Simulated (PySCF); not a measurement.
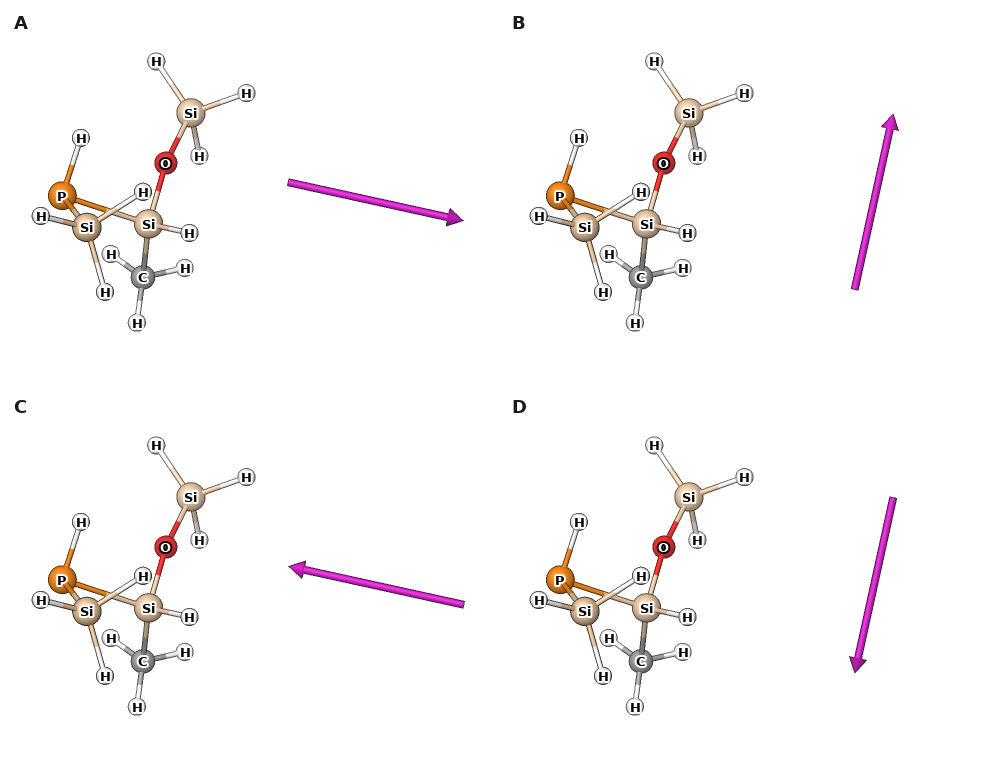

The same molecule four times, each with an arrow. Geometry: a frame of a GFN2-xTB molecular-dynamics simulation, not a minimum. Level of theory: PBE0/pcSseg-1, gas phase (PySCF 2.14.0).

### Which arrow points along the dipole moment, from the negative to the positive end?

A. The dipole moment is 1.00 D.

Run time: the PBE0/pcSseg-1 NMR shielding run behind this (17 atoms in its input) took 61 s on one thread (processor not recorded).
